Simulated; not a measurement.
# Bridging oxygens in 89SiO₂–11B₂O₃ (mol %) glass

An 89SiO₂–11B₂O₃ (mol %) glass at 2.15 g/cm³. The cell comes from a melt at 4000 K, run with Guillot and Sator's pair potential (2007) with the boron terms of Wang and co-workers (2018) and cooled to 300 K at 100 K/ps, and the energy was minimised.

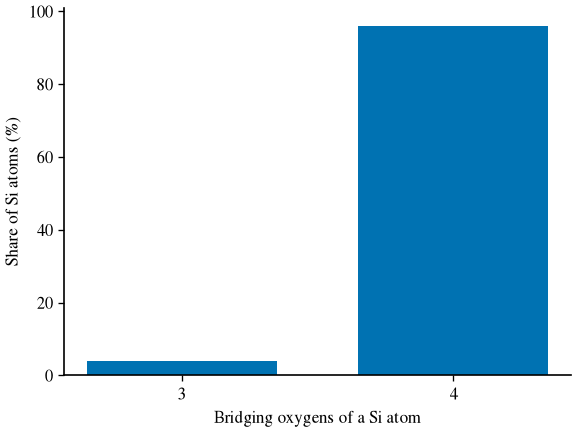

All 25 Si atoms have four oxygen neighbours. An oxygen bridges where it is bound to two or more Si or B atoms: 58 of the 59 oxygens do, 1 hangs on one such atom. On average a Si atom has 3.96 bridging oxygens. Neighbouring units (each a Si or B atom with its oxygens) share one corner each, never an edge.

Values given without a source come from calculations.

Measured cost: 5.2 s on 4 threads of Intel Xeon 6975P-C (Granite Rapids), shared host (SCF, PBE, Si25B6O59, 90 atoms, k-mesh 1×1×1, cutoff 420 eV).
